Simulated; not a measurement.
# C2H7FSSi2 (SMILES F[Si]1([SiH3])CSC1): what the fields show

The calculation's input:

```
crystal:
  periodic: [false, false, false]
  atoms:
    - { symbol: F, position_ang: [-1.6668, -1.075, -1.035] }
    - { symbol: Si, position_ang: [-0.502, -0.3057, -0.3071] }
    - { symbol: Si, position_ang: [1.5065, -0.7979, -1.1469] }
    - { symbol: C, position_ang: [-0.5907, -0.3795, 1.5457] }
    - { symbol: S, position_ang: [-0.092, 1.3566, 1.6403] }
    - { symbol: C, position_ang: [-0.8413, 1.5247, -0.0271] }
    - { symbol: H, position_ang: [2.6579, -0.0944, -0.4039] }
    - { symbol: H, position_ang: [1.8568, -2.2417, -1.0452] }
    - { symbol: H, position_ang: [1.6511, -0.3985, -2.5252] }
    - { symbol: H, position_ang: [-0.0093, -1.1035, 2.0796] }
    - { symbol: H, position_ang: [-1.6989, -0.5298, 1.9283] }
    - { symbol: H, position_ang: [-0.2994, 2.2117, -0.6711] }
    - { symbol: H, position_ang: [-1.9514, 1.7983, -0.0177] }
basis:
  gaussian: { orbitals: "6-31G" }
hamiltonian:
  xc: b3lyp
  dispersion: d4
relax:
  f_tol: 0.015
  max_steps: 40
output:
  orbitals: {}
```

Launched as:

```sh
dft run input.yaml --threads 1 --pin off --max-ram 2048MiB --backend cpu --events-out ev --progress --plain --runs-dir out
```

The fields are those of the relaxed geometry.

These are results of an electronic-structure code, RKS B3LYP-D4/6-31G, not measurements.

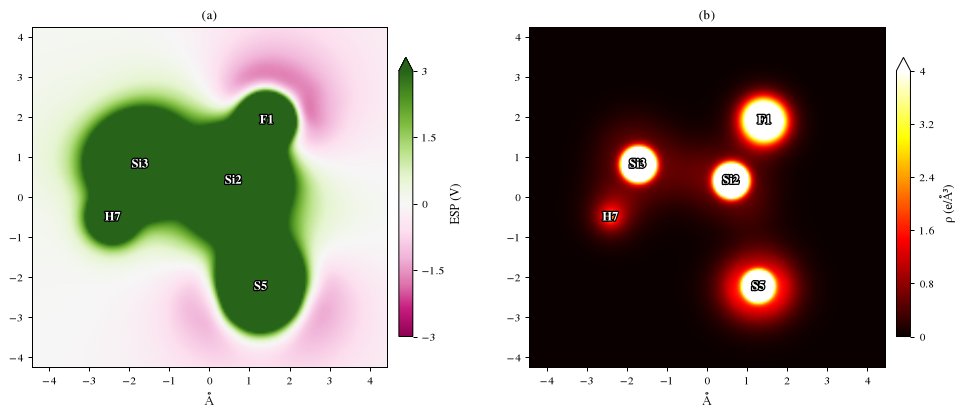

Figure 1. (a) molecular electrostatic potential; (b) total electron density on the plane of atoms F1, Si2 and Si3.

What does the map show?

Atoms in the plane: F, Si, S and H. Si–F (1.71 Å): ρ is about 0.75 e/Å³ halfway. Si–Si (2.36 Å): the density is about 0.53 e/Å³ at the midpoint. Si–H (1.50 Å): ρ is about 0.66 e/Å³ halfway. In this plane, outside the dense part of the molecule, the potential is most negative (−1.7 V) near F1.

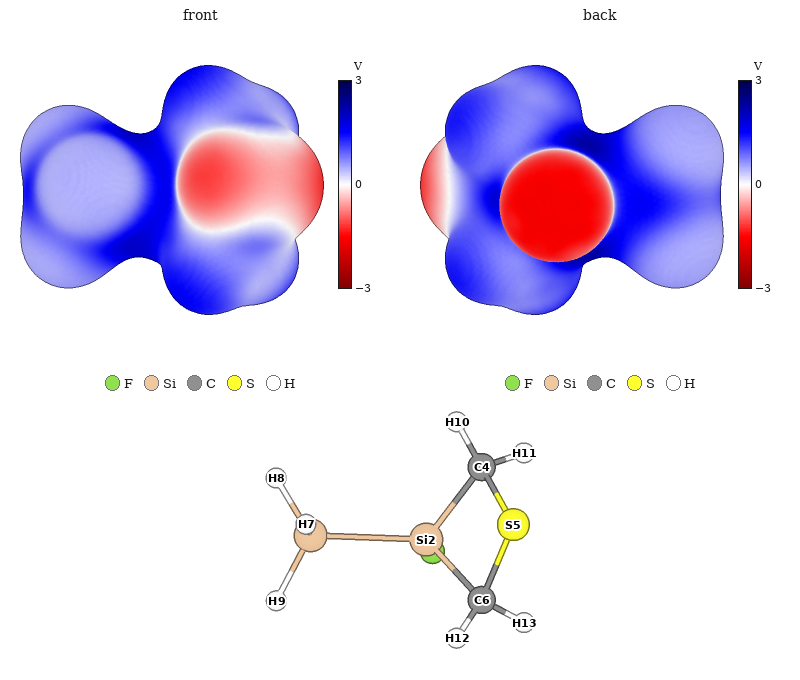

Figure 2. The molecular electrostatic potential painted on the density surface at 0.004 e/bohr³, seen from the front and from behind; red is negative and blue positive. The bare structure is drawn below in the same view.

Describe the electrostatic potential map.

The most negative region (about −1.6 V) lies over F1, the most positive (about +2.1 V) over Si2.

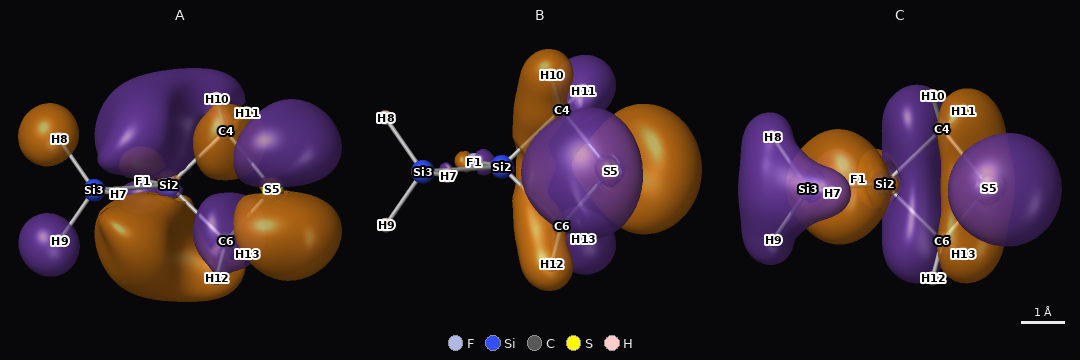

Figure 3. Three frontier orbitals at ±0.06 Å⁻³ᐟ² (orange and purple are the two phases), in no order.

Order the three orbitals by energy and name them.

C is the HOMO−1 (−7.77 eV). It lies mainly on S5 (about 30 %), Si3 (about 15 %), Si2 (about 15 %), C4 (about 10 %), C6 (about 10 %) and F1 (about 5 %). B is the HOMO (−6.46 eV). By Hirshfeld shares it lies mainly on S5 (about 80 %); largely a lone pair of S5. A is the LUMO (−0.68 eV). By Hirshfeld shares it lies mainly on S5 (about 30 %), Si2 (about 20 %), C6 (about 10 %) and C4 (about 10 %).

What is the HOMO–LUMO gap?

5.78 eV between the orbital energies.

The B3LYP-D4/6-31G relaxation behind this (13 atoms in its input) took 50 s of wall time on one thread of Intel Xeon Platinum 8488C (Sapphire Rapids), with a peak memory of 0.22 GiB. The host was shared with other jobs. The program was a development build.
